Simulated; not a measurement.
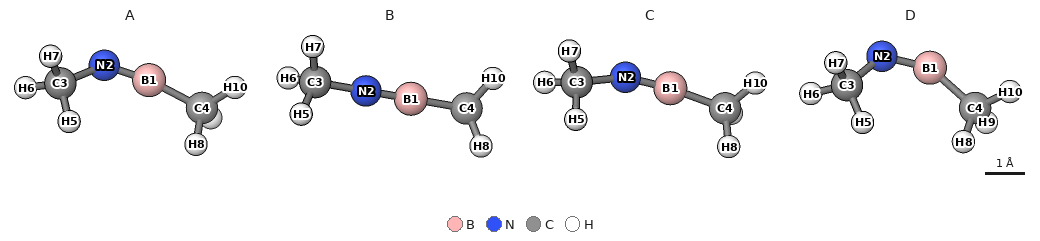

4 geometries from one relaxation of C2H6BN, in shuffled order. The picture is a ball-and-stick view, seen at a tilt.

It is one of the separated products of a reaction.

These are results of an electronic-structure code, RKS PBE0-D4/def2-TZVP, not measurements. (force threshold 0.005 eV/Å; at most 200 steps)

Q: Order the frames from highest to lowest energy.

A: D, A, C, B. They are steps 0, 2, 4, 8, at +27.0 kcal/mol, +10.5 kcal/mol, +3.08 kcal/mol relative to the last. Over 8 geometry steps the energy falls by 27.0 kcal/mol. The largest force component goes from 3.7 to 0.0032 eV/Å. The atom that moves furthest after the best rigid fit is H5 (1.14 Å). By element the largest moves are H 1.14 Å, N 1.01 Å, B 0.91 Å, C 0.33 Å. Some distances before and after: B1–N2 1.319 → 1.238 Å, N2–C3 1.428 → 1.401 Å, B1–C4 1.561 → 1.537 Å, C3–H5 1.101 → 1.095 Å. Among the angles between lasting bonds that change: B1–N2–C3 129.2° → 180.0°, N2–B1–C4 146.6° → 180.0°, N2–C3–H5 114.1° → 111.4°.

Cost: the PBE0-D4/def2-TZVP relaxation behind this (10 atoms in its input) took 7.5 s of wall time on 8 threads of Arm Neoverse V2. Command: `dft run in.yaml --threads 8 --pin off --events-out ev --progress --plain --max-ram 19148MiB`. The host was shared with other jobs. The program was a development build.
